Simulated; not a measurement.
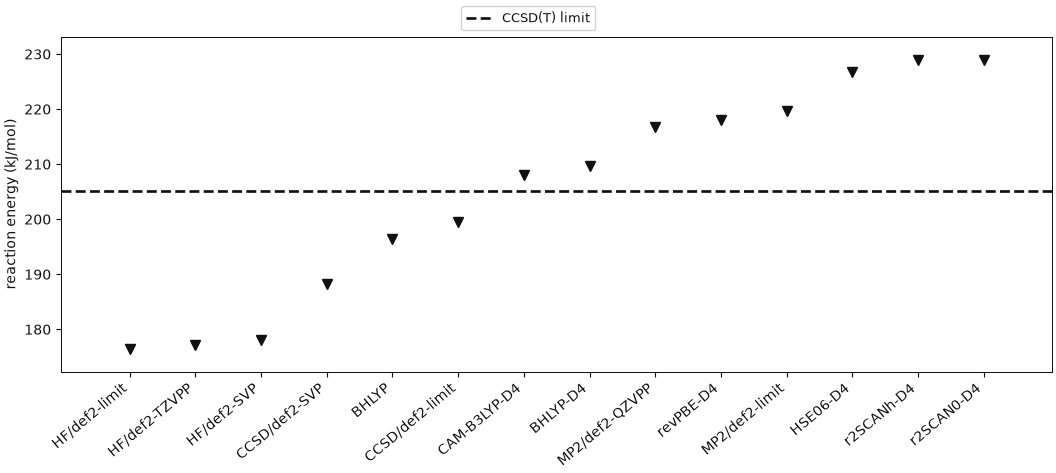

Electronic reaction energy of Si₂N₂H₈ (N[SiH2][SiH2]N) → SiN₂H₆ (N[SiH2]N) + SiH₂ ([SiH2]) [singlet] (SMILES in brackets) at several levels (functionals in def2-TZVPP unless a basis is named), isolated molecules at PBE0-D4 triple-zeta geometries, minima by their frequencies, no zero-point or thermal terms. The line is frozen-core CCSD(T) at the basis limit (MP2 extrapolated from triple and quadruple zeta, plus CCSD(T) less MP2 in a smaller set). No dispersion term is added to BHLYP. The distance of HF/def2-SVP, CCSD/def2-SVP and MP2/def2-QZVPP to the limit includes basis error. The limit lies 6.1 kJ/mol from CCSD(T)/def2-TZVPP, so the line itself is uncertain by a part of that.

What range do the values span, the line included?

Answer. From 176.5 kJ/mol (HF/def2-limit) to 228.9 kJ/mol (r2SCAN0-D4).

Give the values.

Answer.
```tsv
level	kJ/mol	less CCSD(T) limit
HF/def2-limit	176.5	−28.7
HF/def2-TZVPP	177.1	−28.1
HF/def2-SVP	178.0	−27.2
CCSD/def2-SVP	188.3	−16.9
BHLYP	196.3	−8.9
CCSD/def2-limit	199.5	−5.7
CAM-B3LYP-D4	208.0	2.8
BHLYP-D4	209.7	4.5
MP2/def2-QZVPP	216.8	11.6
revPBE-D4	218.0	12.8
MP2/def2-limit	219.6	14.4
HSE06-D4	226.8	21.6
r2SCANh-D4	228.9	23.7
r2SCAN0-D4	228.9	23.7
CCSD(T) limit	205.2	0.0
```

Note: one conformer of each flexible molecule.
